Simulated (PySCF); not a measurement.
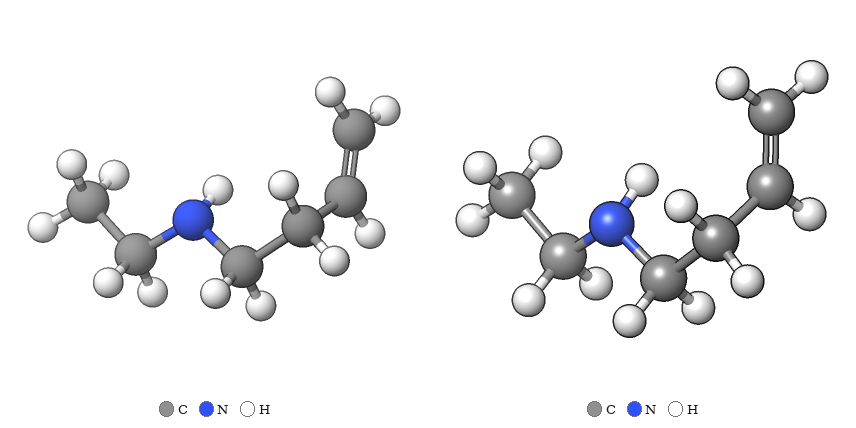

The same structure drawn twice, from different directions.

The geometry was computed by an optimisation with GFN2-xTB. No frequency run is at hand to confirm it as a minimum.

**Count the atoms of each element.**

C6H13N, 20 atoms: 6 carbon, 13 hydrogen and 1 nitrogen.

**How many bonds of each kind are drawn?**

12 C–H, 4 C–C, 2 C–N, 1 N–H.

More results for the same structure follow; atom numbers are the same in all pictures, views and colours differ.

**Shape**

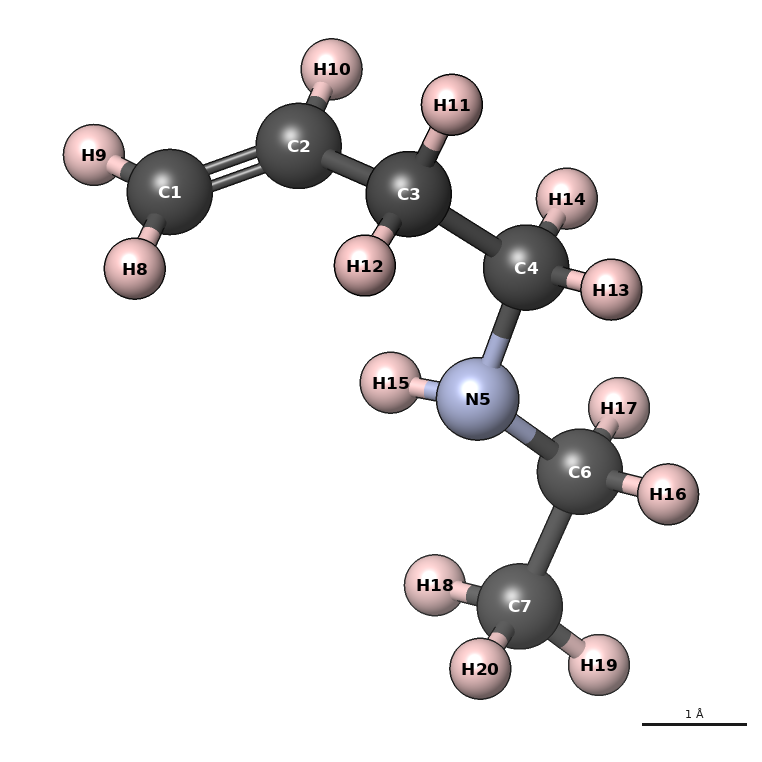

Atoms carry their numbers in the input. No frequency run is at hand to confirm it as a minimum.

Estimate the angles C1–C2–C3, C1–C2–H10, C2–C1–H8, C2–C1–H9, C2–C3–C4, C4–N5–C6, N5–C4–H14, N5–C6–C7, N5–C6–H16, N5–C6–H17, C6–N5–H15, C6–C7–H19.

```json
{"angle": "C1–C2–C3", "degrees": "124.6"}
{"angle": "C1–C2–H10", "degrees": "120.2"}
{"angle": "C2–C1–H8", "degrees": "121.5"}
{"angle": "C2–C1–H9", "degrees": "122.2"}
{"angle": "C2–C3–C4", "degrees": "111.2"}
{"angle": "C4–N5–C6", "degrees": "113.7"}
{"angle": "N5–C4–H14", "degrees": "112.5"}
{"angle": "N5–C6–C7", "degrees": "110.4"}
{"angle": "N5–C6–H16", "degrees": "107.4"}
{"angle": "N5–C6–H17", "degrees": "112.3"}
{"angle": "C6–N5–H15", "degrees": "109.7"}
{"angle": "C6–C7–H19", "degrees": "110.3"}
```

**Quadrupole coupling**

No frequency run is at hand to confirm it as a minimum. Electric field gradients from the ground-state density, PBE0/pcSseg-1 (PySCF 2.14.0), non-relativistic apart from any core potentials.

Give the largest field-gradient component, the quadrupole coupling constant and the asymmetry for 14N at N5 (Q = 20.44 mb), 2H at H8 (Q = 2.86 mb), 2H at H9 (Q = 2.86 mb), 2H at H10 (Q = 2.86 mb), 2H at H11 (Q = 2.86 mb).

```json
{"atom": "N5", "V_zz (a.u.)": "−1.197", "e²qQ/h (MHz)": "−5.75", "η": "0.09"}
{"atom": "H8", "V_zz (a.u.)": "0.336", "e²qQ/h (MHz)": "0.225", "η": "0.05"}
{"atom": "H9", "V_zz (a.u.)": "0.338", "e²qQ/h (MHz)": "0.227", "η": "0.05"}
{"atom": "H10", "V_zz (a.u.)": "0.322", "e²qQ/h (MHz)": "0.217", "η": "0.05"}
{"atom": "H11", "V_zz (a.u.)": "0.304", "e²qQ/h (MHz)": "0.204", "η": "0.01"}
```

**NMR shielding**

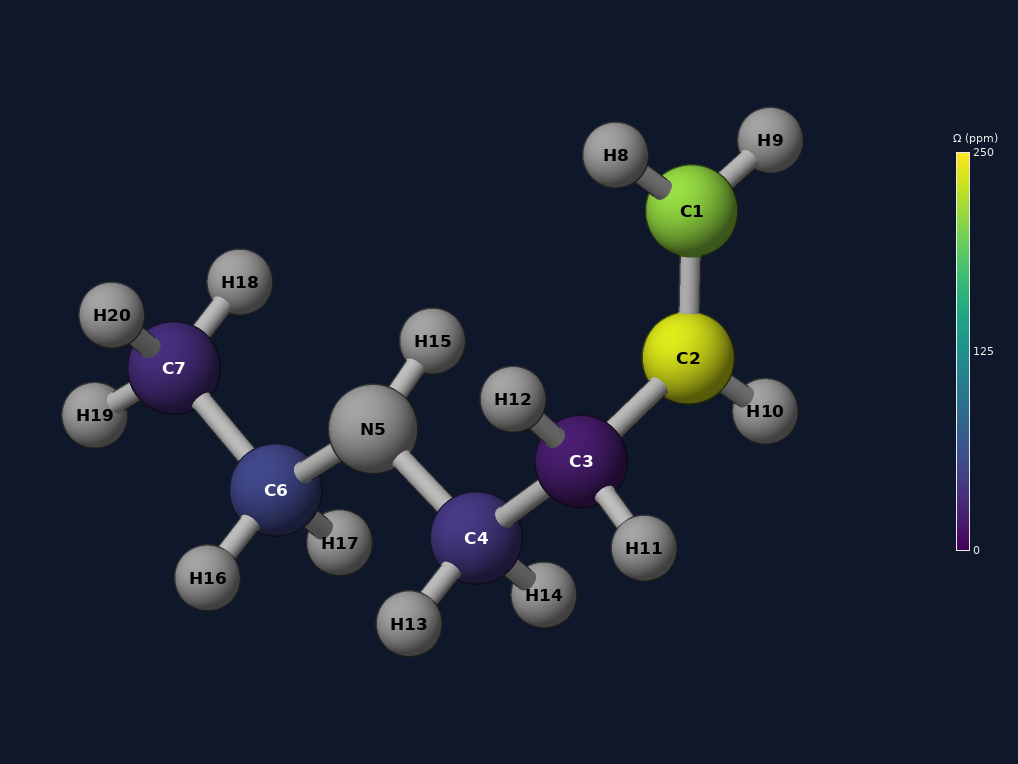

The C atoms are coloured by the span of their shielding tensor. No frequency run is at hand to confirm it as a minimum. Method: GIAO PBE0/pcSseg-1 NMR shielding, non-relativistic, gas phase (PySCF 2.14.0). Principal shieldings σ11 ≤ σ22 ≤ σ33, span Ω = σ33 − σ11, skew κ = 3(σiso − σ22)/Ω.

**Which C atom has the most anisotropic shielding?**

C2, with a span of 234 ppm.

Give the shielding tensors of the C atoms.

| atom | σ11 | σ22 | σ33 | σiso | Ω | κ |
| --- | --- | --- | --- | --- | --- | --- |
| C1 | −52.0 | 82.4 | 157.8 | 62.7 | 209.9 | −0.28 |
| C2 | −80.0 | 44.1 | 154.4 | 39.5 | 234.4 | −0.06 |
| C3 | 136.0 | 147.3 | 155.8 | 146.4 | 19.8 | −0.14 |
| C4 | 116.3 | 127.9 | 157.6 | 133.9 | 41.3 | 0.44 |
| C6 | 115.0 | 129.5 | 168.0 | 137.5 | 53.0 | 0.45 |
| C7 | 154.8 | 165.0 | 187.2 | 169.0 | 32.4 | 0.37 |

Shieldings and span in ppm.

**Electronic properties**

No frequency run is at hand to confirm it as a minimum. Method: PBE0/def2-SVPD, gas phase (PySCF 2.14.0). Excitations: vertical, linear response.

**What is the brightest of the 6 lowest singlets?**

7.32 eV.

**Give the dipole moment at this level.**

0.84 D.

**Give the LUMO energy (Kohn–Sham orbital) at this level.**

0.23 eV.

**Give the mean static polarisability at this level.**

84.3 bohr³.

**Bond orders**

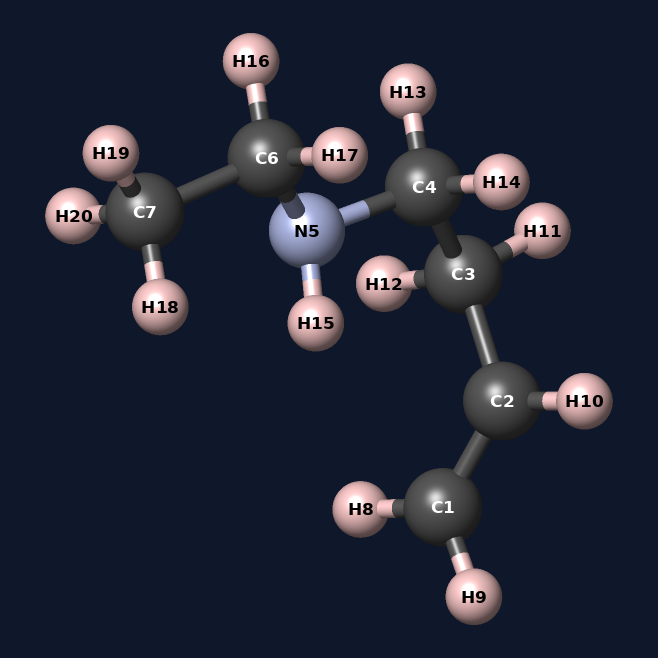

Every bond is drawn as one stick. No frequency run is at hand to confirm it as a minimum. Level of theory: PBE0/pcSseg-1 (PySCF 2.14.0).

**Which bond between heavy atoms has the highest Mayer bond order?**

C1–C2, 1.97, at a length of 1.320 Å.

List the Mayer bond orders of C1–C2, C2–C3, C3–C4, C4–N5, N5–C6, C6–C7 (bonds between heavy atoms, one of each equivalent set).

```tsv
bond	Mayer order	length (Å)
C1–C2	1.97	1.320
C2–C3	1.03	1.495
C3–C4	1.03	1.531
C4–N5	0.98	1.448
N5–C6	0.98	1.449
C6–C7	1.07	1.522
```

Wall time of the runs with 20 atoms in the input: PBE0/pcSseg-1 NMR shielding, 51 s; TDDFT PBE0/def2-SVPD, 86 s. They ran on one thread of Arm Neoverse N1. The times give a sense of scale, and aren't a controlled comparison. The hosts were shared, so the times are rough.
